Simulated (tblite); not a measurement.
# Polarizability calculation of InBH$_{3}$OF

InBH$_{3}$OF, computed with IPEA1-xTB, U-SCC (tblite 0.8.0).

The geometry comes from this level: GFN2-xTB.

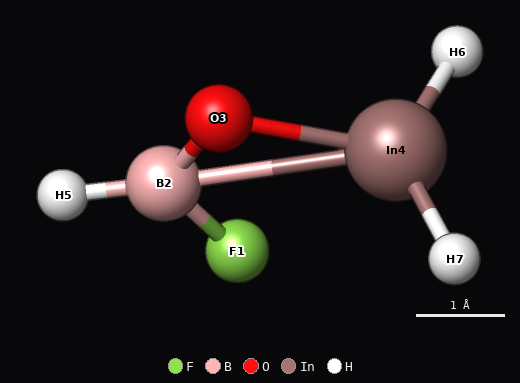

*The structure (ball-and-stick view, seen at a tilt; atoms are numbered from 1 in the order of the input). Sticks mark near contacts.*

Bond lengths as drawn: B–F 1.42 Å, B–H 1.17 Å, B–In 2.71 Å, B–O 1.29 Å, H–In 1.69 Å and In–O 2.08 Å.

### Input file (xtb_job.py)
```python
import json
import numpy as np
from tblite.interface import Calculator
from tblite.library import ffi
from tblite.interface import symbols_to_numbers

symbols = list(map(str, np.loadtxt("input.xyz", skiprows=2, usecols=0, dtype=str, ndmin=1)))
numbers = np.array(symbols_to_numbers(symbols))
positions = np.loadtxt("input.xyz", skiprows=2, usecols=(1, 2, 3), ndmin=2) / 0.5291772

def dipole(field):
    xtb = Calculator("IPEA1-xTB", numbers, positions, charge=0, uhf=0)
    xtb.set("verbosity", 0)
    xtb.set("mixer-damping", 0.6)
    xtb.set("accuracy", 0.3)
    xtb.set("temperature", 500 * 3.166811563e-6)  # kelvin to hartree
    xtb.set("guess", 2)  # eeqbc
    xtb.add("spin-polarization", 1.0)
    xtb.add("electric-field", ffi.new("double[3]", list(field)))
    return xtb.singlepoint()

F = 0.002  # field step, atomic units
wfn = dipole([0.0, 0.0, 0.0])
alpha = np.array([(dipole(F * v).get('dipole') - dipole(-F * v).get('dipole')) / (2 * F) for v in np.eye(3)])
print(f"E = {wfn.get('energy'):.8f} Eh")
print("polarizability tensor (bohr^3)")
for row in alpha:
    print("".join(f"{v:12.4f}" for v in row))
w = np.linalg.eigvalsh((alpha + alpha.T) / 2)
print("principal values", np.round(w, 3), " isotropic %.3f" % w.mean())
out = {k: np.asarray(wfn.get(k)).tolist() for k in ("energy", "gradient", "charges", "dipole", "orbital-energies", "orbital-occupations")}
out.update(symbols=symbols, positions=(positions * 0.529177210903).tolist(), alpha=alpha.tolist())
json.dump(out, open("results.json", "w"))
```

### File input.xyz
```
7

F     -0.149090    -1.377520     0.435560
B      1.044350    -0.631530     0.657680
O      1.017230     0.575320     0.210410
In    -0.871410     0.775950    -0.639350
H      1.894520    -1.203490     1.216940
H     -2.017170     1.445230     0.412760
H     -0.918430     0.416040    -2.294000
```

Command:
```bash
python xtb_job.py
```

### Output
```
E = -14.97729553 Eh
polarizability tensor (bohr^3)
     37.9826     -7.8446      0.5423
     -7.8414     39.2143     -1.2608
      0.5435     -1.2600     44.4435
principal values [30.716 43.825 47.099]  isotropic 40.547
```

### Results in brief

| quantity | value |
| --- | --- |
| outcome | converged |
| total energy | −14.977296 hartree |
| basis functions | 30 |
| largest force | 1.260 eV/Å |
| HOMO | −13.51 eV |
| LUMO | −7.76 eV |
| dipole moment | 2.33 D |
| hardware | 1 thread of Arm Neoverse V1, 24 GiB of memory available, shared host |
| peak memory | 0.11 GiB |

### Remarks

Settings noted for this run: accuracy; damping; etemp; guess.

Run time: the tblite run behind this (7 atoms in its input) took 0.18 s on one thread of Arm Neoverse V1. The machine was shared with other jobs, which can slow a run.
